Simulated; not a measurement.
Ga3P: single-point calculation

The run: single-point calculation of Ga3P (Pm-3m, 4 atoms in the cell). Method and program: DFT PBE, scalar-relativistic, plane waves, PAW, no spin polarisation.

The structure was made by swapping elements on the sites of another compound; it need not be a known phase. It belongs to a series of runs on one base structure; here: Cu3Au (L1_2) type (Pm-3m, No. 221).

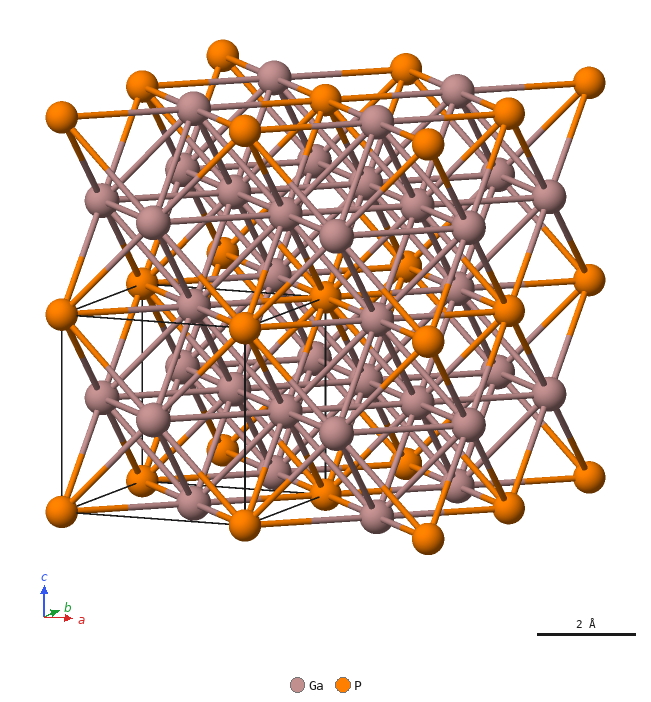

**Figure 1.** The structure (ball-and-stick view of the cell of the calculation, repeated 2 × 2 × 2, seen slightly off an axis). Near neighbours in the crystal (not all of them lie inside the picture): Ga has 8 Ga at 2.89 Å and 4 P at 2.89 Å; P has 12 Ga at 2.89 Å.

Key numbers:

| quantity | value |
| --- | --- |
| outcome | converged |
| space group (tolerance 0.01 Å) | Pm-3m (221) |
| electrons treated | 44 |
| free energy | −12104.1038 eV |
| Fermi energy | 10.637 eV |
| gap on the k-point mesh | none (metallic) |
| pressure | 2.57 GPa |
| largest force (length of the vector) | under 0.001 eV/Å |
| hardware | 1 thread of Intel Xeon @ 2.50GHz (Skylake/Cascade Lake), 192 GiB of memory available, shared host |
| wall time | 2.2 s |
| peak memory | 0.37 GiB |

Input file:
```yaml
crystal:
  lattice:
    - [4.0890580714, 0.0, 0.0]
    - [0.0, 4.0890580714, 0.0]
    - [0.0, 0.0, 4.0890580714]
  atoms:
    - { symbol: Ga, position: [0.0, 0.5, 0.5] }
    - { symbol: Ga, position: [0.5, 0.0, 0.5] }
    - { symbol: Ga, position: [0.5, 0.5, 0.0] }
    - { symbol: P, position: [0.0, 0.0, 0.0] }
basis:
  ecutwfc: 420
kpoints:
  mp_grid: { grid: [4, 4, 4] }
hamiltonian:
  xc: pbe
scf:
  occupations: { method: gaussian, width: 0.1 }
  lower_state_search: "off"
output:
  forces: true
  stress: true
  eigenvalues: true
```

Launch command:
```bash
dft run input.yaml --threads 1 --pin off --max-ram 2560MiB --backend cpu --events-out ev --progress --plain --runs-dir out
```

Log:
```
Engine: dft, x86_64-unknown-linux-gnu
Pseudopotentials: kind: paw
Pseudopotential: Ga, paw, valence charge 13, recommended cutoff 420 eV (normal), Ga.paw
Pseudopotential: P, paw, valence charge 5, recommended cutoff 420 eV (normal), P.paw
Functional definition: PBE
  parameter kappa = 0.804
  parameter beta = 0.06672455060314922
  exchange = pbe_x(kappa = kappa, mu = beta*pi^2/3)
  correlation = pbe_c(beta = beta)
Crystal: 4 atoms, lattice volume = 68.371 Å³
Basis set: ecut = 420 eV, 1357 PW (Γ), exchange–correlation on 60×60×60 points (8 copies of the dense FFT grid, shifted against one another)
Bands: 27, of which v1, the nominal top of the filled ones, is band 22 counted from 1 (21 counted from 0)
Symmetry: 48 space group operations
Space group: Pm-3m (ITA 221), of the structure as read, at distance tolerance 4.1e-5 Å
k-points: 10 of 64
Non-local potential: Ga, projectors of the file, l = 0: 2, l = 1: 2, l = 2: 3, l = 3: 1
Non-local potential: P, projectors of the file, l = 0: 2, l = 1: 2, l = 2: 2
PAW form: soft (Blöchl's): semilocal exchange-correlation on the pseudo side does not see the compensation charge
PAW one-centre angular grid: Ga, 590 points (default); XC on 64 Gauss nodes
PAW one-centre angular grid: P, 110 points (default); XC on 64 Gauss nodes
Initial density: superposition of atomic densities (neutral atoms: chi_scale 0, normalization atom), corrected by the library's trained network
Initial wavefunctions: pseudopotential atomic-orbital guess
Functional: x = pbe(κ = 0.804, μ = 0.2195149727645171), c = pbe(β = 0.06672455060314922)
SCF iter   1: F=—  HF=-12104.109570 eV  |F-HF|=—  |Δ(HF+E_count)|=         —  Δρ=4.00e-3  dr2=1.67e-2  ethr=1.77e-3  ⟨swp⟩=6.4  Hψ=1156  notcnv=0
preconditioner: auto → Resta (q_TF=auto, 2.535 Å⁻¹)  ε∞=5.1  [insulator: Δε(μ)=0.305 eV  Ē_g=14.682 eV  σ=0.100 eV  W_gap=0.67  n_scr=18 (ndim 8)  ℏωp=29.8 eV  f_vac=0.000  D(μ)=1.94/eV (n_scr^D=18)  ε∞_Penn≈5.1]
SCF iter   2: F=—  HF=-12104.104504 eV  |F-HF|=—  |Δ(HF+E_count)|=   5.07e-3  Δρ=1.62e-3  dr2=2.59e-3  ethr=3.79e-5  ⟨swp⟩=2.5  Hψ=545  notcnv=0
SCF iter   3: F=—  HF=-12104.103999 eV  |F-HF|=—  |Δ(HF+E_count)|=   5.05e-4  Δρ=9.42e-4  dr2=4.62e-4  ethr=5.89e-6  ⟨swp⟩=2.0  Hψ=472  notcnv=0  defer=1
SCF iter   4: F=—  HF=-12104.103782 eV  |F-HF|=—  |Δ(HF+E_count)|=   2.16e-4  Δρ=3.12e-4  dr2=9.66e-5  ethr=1.05e-6  ⟨swp⟩=2.0  Hψ=478  notcnv=0  defer=1
SCF iter   5: F=—  HF=-12104.103758 eV  |F-HF|=—  |Δ(HF+E_count)|=   2.47e-5  Δρ=8.73e-5  dr2=2.89e-6  ethr=2.20e-7  ⟨swp⟩=2.1  Hψ=347  notcnv=0  defer=1
SCF iter   6: F=—  HF=-12104.103756 eV  |F-HF|=—  |Δ(HF+E_count)|=   1.25e-6  Δρ=2.14e-5  dr2=1.46e-7  ethr=6.57e-9  ⟨swp⟩=2.0  Hψ=485  notcnv=0  defer=1
SCF iter   7: F=-12104.103756 eV  HF=-12104.103756 eV  |F-HF|=4.16e-8  |Δ(HF+E_count)|=   1.15e-7  Δρ=8.94e-6  dr2=2.53e-8  ethr=2.27e-10  ⟨swp⟩=7.8  Hψ=1211  notcnv=0
SCF 1 converged in 7 iterations: F = -12104.103756 eV  dr2 = 2.53e-8
  greatest PAW one-centre occupation: 0.995 electrons in one spin orbital (limit 2), on the Ga atom at site 1 (counted from 0), in its partial waves of l = 2
```

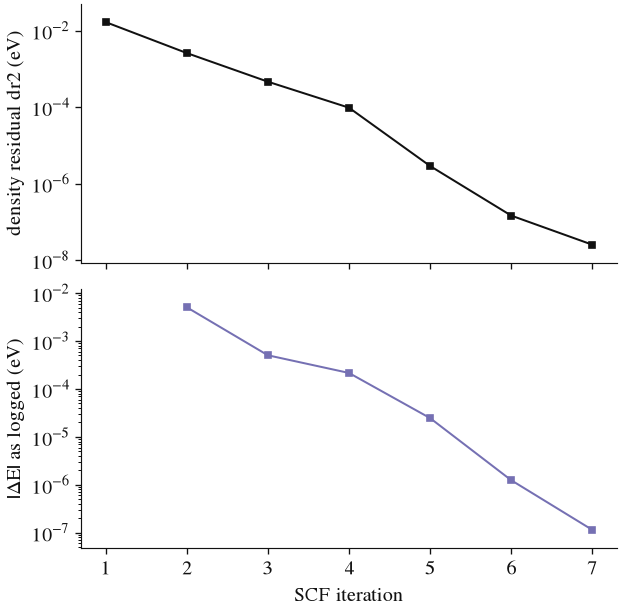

**Figure 2.** Convergence of the self-consistent field: density residual dr2 and size of the energy change against the SCF iteration. The residual falls at every step.

```
SCF converged after 7 iterations
Free energy (F): -12104.103756 eV
Harris-Foulkes:  -12104.103756 eV  (|F-HF|=4.16e-8)
Internal energy: -12104.094060 eV  (E = F + TS)
E sigma→0 (E₀):  -12104.098908 eV
Entropy (-TS):   -0.009697 eV (-2.424 meV/atom)
Fermi energy:    10.636636 eV
--- Per-component energies (eV) ---
  E_band       = -54.884824
  E_kinetic    = 413.830666
  E_local      = -5541.517569  (includes V_loc(G=0)·N_el)
  E_nonlocal   = 1301.750876
  E_hartree    = 2616.450128
  E_xc         = -269.899406
  E_vxc        = -235.662492  (∫ρ·V_xc dr)
  E_paw        = -6526.902690  (= ΣΔE_a)
  E_vpaw       = -1226.171237  (= ΣTr[D̂ρ^β])
  E_aug_tail   = -0.000386  (compensation charges beyond the density's cutoff)
  E_ewald      = -4097.805678
  E_smearing   = -0.009697  (= −TS)
  E_closure    = -0.000000  (closes the sum)
  Σ components = -12104.103756   (vs F -12104.103756, Δ=0.00e0)
--- Forces (eV/Å), atoms counted from 1 ---
  atom   1  Ga     0.00000000     0.00000000     0.00000000
  atom   2  Ga     0.00000000    -0.00000000    -0.00000000
  atom   3  Ga     0.00000000     0.00000000    -0.00000000
  atom   4  P     -0.00000000     0.00000000    -0.00000000
  max |Σ_I F_I| component: 3.51e-29 eV/Å
--- Stress (GPa, compression-positive) ---
        2.568720      -0.000000       0.000000
       -0.000000       2.568720       0.000000
        0.000000       0.000000       2.568720
  P = ⅓ Tr σ = 2.5687 GPa (25.687 kbar)
--- Band table (eV; the first three rows and the last of 10) ---
  k-point 0: bands = ["-4.6173", "-4.5714", "-4.5714", "-4.5714", "-4.4555", "-4.4555", "-4.3028", "-4.3028", "-4.3028", "-4.2267", "-4.2267", "-4.1589", "-4.1212", "-4.1212", "-4.1212", "-2.4343", "4.6114", "6.5794", "6.5794", "6.5794", "8.2184", "8.2184", "13.1934", "13.1934", "13.1934", "15.9408", "15.9408"]
  k-point 1: bands = ["-4.5606", "-4.5591", "-4.5180", "-4.5180", "-4.4457", "-4.4134", "-4.3144", "-4.3106", "-4.3106", "-4.2661", "-4.2260", "-4.1904", "-4.1904", "-4.1895", "-4.1212", "-1.9558", "2.6880", "6.1984", "7.1264", "7.1264", "8.6705", "10.8609", "11.7762", "11.7762", "12.5116", "13.3252", "15.3059"]
  k-point 2: bands = ["-4.5455", "-4.4844", "-4.4182", "-4.4099", "-4.4099", "-4.3506", "-4.3500", "-4.3500", "-4.3456", "-4.3272", "-4.2825", "-4.2825", "-4.2461", "-4.2201", "-4.1211", "-1.0711", "0.8613", "6.4817", "8.1283", "8.1283", "9.5146", "9.9810", "9.9810", "10.1967", "11.4182", "16.1397", "16.1397"]
  k-point 9: bands = ["-4.6110", "-4.4968", "-4.4968", "-4.4968", "-4.4301", "-4.4301", "-4.4301", "-4.2795", "-4.2795", "-4.2795", "-4.2627", "-4.2627", "-4.1524", "-4.1524", "-4.1524", "0.8706", "5.0713", "5.0713", "5.0713", "5.3760", "5.3760", "5.3760", "6.0961", "16.6277", "16.6277", "16.6277", "21.3002"]
```
